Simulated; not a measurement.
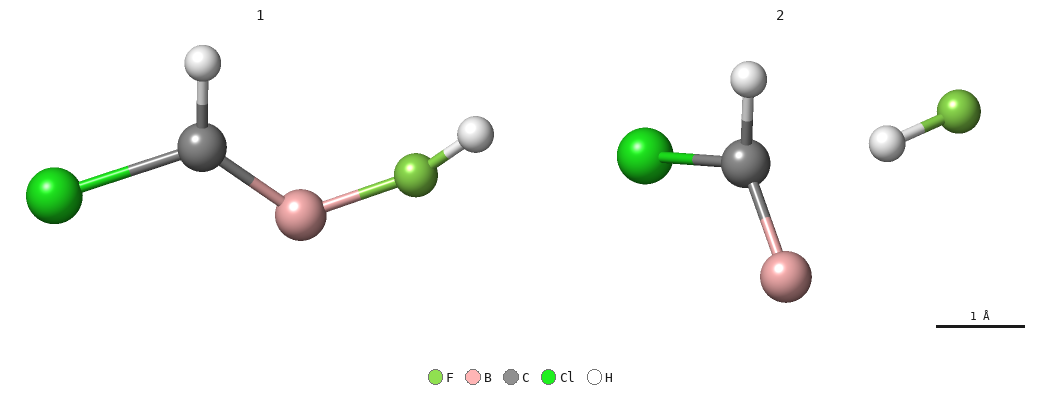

Two geometries of CH$_{2}$BClF (charge −1), drawn at one scale. One is the start of a relaxation, the other its converged end. A ball-and-stick model, seen at a tilt.

The calculation used an electronic-structure code, RKS PBE-D4/def2-SVPD. Settings: force threshold 0.03 eV/Å; at most 250 steps.

Question: Which one is relaxed?

Answer: Structure 2 is the relaxed one. The atom that moves furthest after the best rigid fit is the B atom (1.54 Å). By element the largest moves are B 1.54 Å, H 1.34 Å, Cl 1.28 Å, F 0.96 Å, C 0.45 Å. Near-neighbour distances that change, for instance: B–F 1.397 → 3.220 Å, F–H 0.910 → 1.004 Å, B–C 1.445 → 1.472 Å, C–Cl 1.782 → 1.805 Å. Bonds break, among them: B–F (1.40 → 3.22 Å). Among the angles between lasting bonds that change: B–C–H 128.4° → 124.6°, Cl–C–H 109.5° → 111.6°. The energy falls by 65.9 kcal/mol in 27 accepted moves (28 points after the start). Largest force component: 5 eV/Å at the start, 0.027 eV/Å at the end. The line search rejected the trial step at point 4 of the run, counted from 0.

Time and hardware: a run of the calculation behind this (6 atoms in its input) took 60 s of wall time on 2 threads of Intel Xeon Platinum 8259CL. Command: `dft run in.yaml --threads 2 --pin off --events-out ev --progress --plain --max-ram 4352MiB`. The host was shared with other jobs. The program was a development build.
